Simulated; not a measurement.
Consider ZrS2/ZrSe2 (heterobilayer).

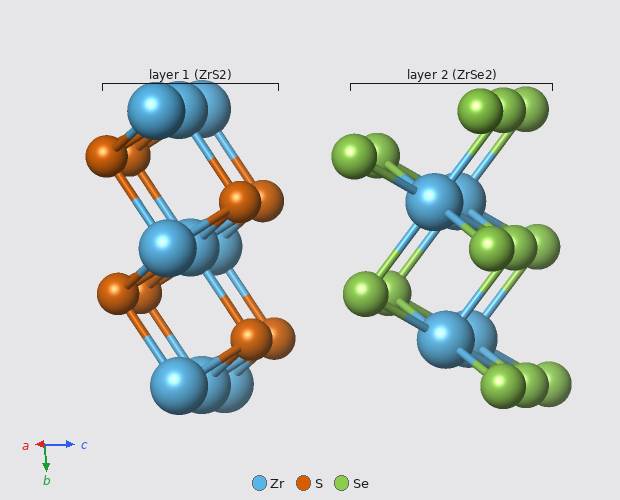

The structure (zirconium blue, sulfur orange, selenium green). Bonds to atoms that aren't drawn are left out. 2×2×1 cells are drawn. Some periodic images of atoms are drawn too.

The cell holds 6 atoms: 2 Zr, 2 S and 2 Se. Its edges and angles: a = 3.701 Å, b = 3.701 Å, c = 41.300 Å, α = 90.0°, β = 90.0°, γ = 120.0°. Regions: layer 1 (ZrS2), 3 atoms (1 Zr and 2 S); layer 2 (ZrSe2), 3 atoms (1 Zr and 2 Se). Vacuum lies along c.

```xyz
6
Lattice="3.7013 0.0000 0.0000 -1.8507 3.2055 0.0000 0.0000 0.0000 41.3000" Properties=species:S:1:pos:R:3
Zr    0.0000    0.0000   17.5626
S     0.0000    2.1370   18.9933
S     1.8507    1.0685   16.1304
Zr    0.0000    2.1370   23.5545
Se    0.0000    0.0000   25.1696
Se    1.8507    1.0685   21.9432
```

The structure was relaxed with PBE-D3(BJ). The runs that relaxed it are not among those shown.

Gaps computed with an electronic-structure code without a self-energy: PBE 0.19 eV and HSE06 0.83 eV.

What gap should G0W0 on PBE give (6×6×1 mesh, 722 empty bands, screening to 75 eV, PAW set soft_1 files)?

About 0.89 eV: on its mesh the run moves the gap from 0.19 eV by +0.70 eV. Among the scalar-relativistic levels given, HSE06 is nearest (−0.06 eV). Bands and cutoff are finite, so the gap is not at the basis limit. The miss can reach some tenths of an eV and take either sign; the mesh is an error of its own. The mesh in the plane is coarse for a sheet; gap and any exciton binding can still move on denser ones. The many-body steps are scalar-relativistic: spin-orbit coupling is not in them.

Run times and hardware (ZrSeS, 6 atoms, k-mesh 6×6×1, cutoff 420 eV), all on 8 threads of Arm Neoverse V1, shared host:

| run | level | empty bands | screening cutoff | frequencies | wall time |
| --- | --- | --- | --- | --- | --- |
| SCF and bands | PBE | – | – | – | 7 s |
| G0W0 | PBE | 722 | 75 eV | contour deformation | 14 min |
| SCF and bands | HSE06 | – | – | – | 99 s |

[Paths, hosts, dates, memory and timing lines, banners, echoed tables and standing remarks are left out of the program output.]

[Logs are printed without paths, hosts, clocks, repeated set-up lines and the standing remarks that a program may print on its own settings, such as how far it seeks lower states.]

[Runs of the session that timed out or met a known fault of the program may be left out.]

[Cells called generated may have been cut or substituted from an entry of the Crystallography Open Database or the Materials Project.]

[Hosts, paths, dates, database ids (printed as entryN), source tags and the programs' standing remarks are cut or masked in the printed files.]
